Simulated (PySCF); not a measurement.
# H2O+ (SMILES [OH2+]): levels of theory compared

Wanted: a comparison of 6 runs (U-r2SCAN/6-31G*, U-wB97X-V/6-31G*, UB2PLYP/6-31G*, UM06-2X/6-31G*, USVWN5/6-31G*, ROCCSD(T)/6-31G*) of H2O+. The job is set up through a Python script.

The results are computed with PySCF 2.14.0.

4 further runs of the same task are left out: 4 set aside as unsound or not needed.

## 1. Starting point

H2O+ has 3 atoms, charge +1, and is taken as a doublet. SMILES: `[OH2+]`. The coordinates come from a GFN2-xTB relaxation.

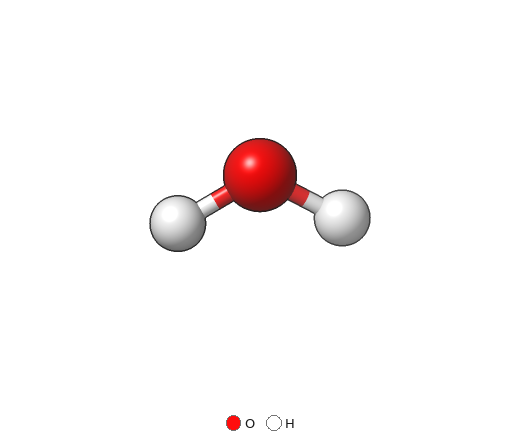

The structure, seen from a chosen angle (oxygen red, hydrogen white).

## 2. A single-point energy at U-r2SCAN/6-31G(d) (spherical functions) (run 1)

Contents of input.py:

```python
from pyscf import gto, dft

molecule = gto.M(
    atom='''
O     -0.257730     0.170410    -0.119700
H      0.490020     0.658280     0.340630
H     -0.232290    -0.828700    -0.220940
''',
    charge=1,
    verbose=4,
    basis='6-31g*',
    max_memory=1860,
    spin=1,
)

mf = dft.UKS(molecule)
mf.xc = 'r2scan'
mf.grids.level = 5
mf.conv_tol = 1e-10
mf.kernel()
if not mf.converged:
    mf = mf.newton().run(mf.mo_coeff, mf.mo_occ)

e_tot = mf.e_tot
print('E = %.10f Eh' % e_tot)
```

On the command line:

```bash
$ OMP_NUM_THREADS=1 python input.py
```

Output:

```text
PySCF version 2.14.0

[... 92 lines left out ...]
converged SCF energy = -75.9171069804626  <S^2> = 0.75382826  2S+1 = 2.0038246
E = -75.9171069805 Eh
```

Run time: 4.2 s. Hardware: 1 thread of Intel Xeon Platinum 8259CL at 2.50GHz (Skylake/Cascade Lake), shared host; peak memory 0.19 GiB.

## 3. The energy at U-wB97X-V/6-31G(d) (spherical functions) (run 2)

Contents of start.xyz:

```xyz
3
H2O
O     -0.257730     0.170410    -0.119700
H      0.490020     0.658280     0.340630
H     -0.232290    -0.828700    -0.220940
```

Contents of run.py:

```python
# [OH2+]
from pyscf import gto, dft

molecule = gto.Mole()
molecule.atom = 'start.xyz'
molecule.spin = 1
molecule.verbose = 4
molecule.basis = '6-31g*'
molecule.charge = 1
molecule.max_memory = 1860
molecule.build()

mf = dft.UKS(molecule, xc='wb97x-v')
mf.grids.level = 5
mf.nlcgrids.level = 1
mf.conv_tol = 1e-10
mf.kernel()
if not mf.converged:
    mf = mf.newton().run(mf.mo_coeff, mf.mo_occ)

e_tot = mf.e_tot
print('E(%s) = %.9f' % ('WB97X-V', e_tot))
```

On the command line:

```bash
$ OMP_NUM_THREADS=1 python run.py
```

Output:

```text
PySCF version 2.14.0

[... 63 lines left out ...]
WARN: HOMO -0.44613470897833 >= LUMO -0.446134708978331
[... 38 lines left out ...]
converged SCF energy = -75.9260034305581  <S^2> = 0.7524973  2S+1 = 2.0024957
E(WB97X-V) = -75.926003431
```

Wall time 9 s (1 thread of Intel Xeon Platinum 8259CL at 2.50GHz (Skylake/Cascade Lake), shared host); peak memory 0.18 GiB.

Runs 3 to 4 aren't shown in full; the table further down has their settings and results.

## 4. A single-point energy at USVWN5/6-31G(d) (spherical functions) (run 5)

Contents of calc.py:

```python
from pyscf import gto, dft

system = gto.Mole()
system.atom = '''
O     -0.487039     0.322028    -0.226200
H      0.926004     1.243969     0.643697
H     -0.438964    -1.566016    -0.417516
'''
system.unit = 'bohr'
system.verbose = 3
system.spin = 1
system.charge = 1
system.basis = '6-31g*'
system.max_memory = 1860
system.build()

ks = dft.UKS(system, xc='svwn')
ks.conv_tol = 1e-10
ks.grids.level = 5
ks.kernel()
if not ks.converged:
    ks = ks.newton().run(ks.mo_coeff, ks.mo_occ)

e_final = ks.e_tot
print(f'total energy: {e_final:.8f} hartree')
```

On the command line:

```bash
$ OMP_NUM_THREADS=1 python calc.py
```

Output:

```text
converged SCF energy = -75.3800564900618  <S^2> = 0.75203822  2S+1 = 2.0020372
total energy: -75.38005649 hartree
```

Run time: 1.8 s. Hardware: 1 thread of Intel Xeon Platinum 8259CL at 2.50GHz (Skylake/Cascade Lake), shared host; peak memory 0.13 GiB.

## 5. The energy at ROCCSD(T)/6-31G(d) (spherical functions) (run 6)

Contents of run.py:

```python
from pyscf import gto, scf, cc

mol = gto.M(
    atom='''
O     -0.487039     0.322028    -0.226200
H      0.926004     1.243969     0.643697
H     -0.438964    -1.566016    -0.417516
''',
    spin=1,
    charge=1,
    max_memory=1860,
    unit='bohr',
    verbose=4,
    basis='6-31g*',
)

hf = scf.ROHF(mol)
hf.conv_tol = 1e-10
hf.kernel()
if not hf.converged:
    hf = hf.newton().run(hf.mo_coeff, hf.mo_occ)

mycc = cc.CCSD(hf, frozen=1)
mycc.kernel()
e_t = mycc.ccsd_t()
e_tot = mycc.e_tot + e_t
print('E(%s) = %.9f' % ('CCSD(T)', e_tot))
```

On the command line:

```bash
$ OMP_NUM_THREADS=1 python run.py
```

Output:

```text
PySCF version 2.14.0

[... 55 lines left out ...]
converged SCF energy = -75.6068062836743
[... 1 line left out ...]
WARN: RCCSD method does not support ROHF method. ROHF object is converted to UHF object and UCCSD method is called.
[... 12 lines left out ...]
Init t2, MP2 energy = -0.139433539636918
[... 12 lines left out ...]
UCCSD converged
[... 2 lines left out ...]
E(CCSD(T)) = -75.767215980
```

It took 0.98 s on 1 thread of Intel Xeon Platinum 8259CL at 2.50GHz (Skylake/Cascade Lake), shared host; peak memory 0.12 GiB.

## 6. The series

| run | level | nlc grid | frozen core orbitals | energy (Eh) | HOMO energy (eV) | LUMO energy (eV) | ⟨S²⟩ | wall time |
| --- | --- | --- | --- | --- | --- | --- | --- | --- |
| 1 | U-r2SCAN/6-31G* (spherical functions) | – | – | -75.917107 | -20.62 | -16.77 | 0.754 | 4.2 s |
| 2 | U-wB97X-V/6-31G* (spherical functions) | 1 | – | -75.926003 | -24.83 | -13.29 | 0.752 | 9 s |
| 3 | UB2PLYP/6-31G* (spherical functions) | – | 1 | -75.886462 | -24.14 | -12.95 | 0.754 | 3 s |
| 4 | UM06-2X/6-31G* (spherical functions) | – | – | -75.918813 | -24.06 | -13.95 | 0.753 | 5.1 s |
| 5 | USVWN5/6-31G* (spherical functions) | – | – | -75.380056 | -20.03 | -18.63 | 0.752 | 1.8 s |
| 6 | ROCCSD(T)/6-31G* (spherical functions) | – | 1 | -75.767216 | – | – | 0.750 | 0.98 s |

## 7. Results

| quantity | value |
| --- | --- |
| run 6: total energy | -75.76722 Eh |
| run 6: correlation energy (1 core orbital frozen) | -160.4 mEh |
| run 6: (T) correction | -1.47 mEh |
| run 6: ⟨S²⟩ of the reference determinant | 0.750 |
| run 6: T1 diagnostic | 0.014 |

Totals of different functionals can't be ranked against each other. All runs together took 24 s, the longest 9 s.
